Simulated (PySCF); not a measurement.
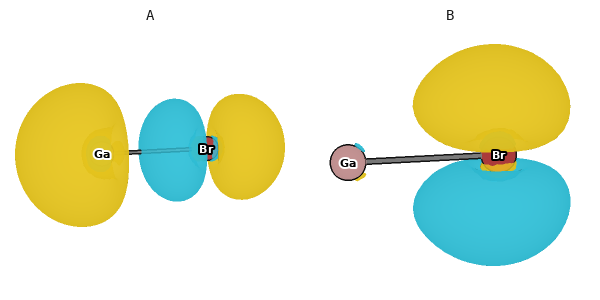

The picture shows: GaBr. Two frontier orbitals, each drawn at the value that holds 80 % of its norm (yellow and cyan are the two phases), in no order; of a degenerate pair one member is drawn.

These are results of PBE0/cc-pVTZ(-PP), non-relativistic Hamiltonian with scalar-relativistic core potentials where named, at a bond length of 2.380 Å in PySCF, not measurements.

> Label each orbital by symmetry, say whether it is occupied, and order them by energy.

Orbital B: π, occupied, −8.10 eV; mainly on Br (95 %).
Orbital A: σ, occupied, −7.33 eV; shared between the atoms (Ga 55 %, Br 45 %).
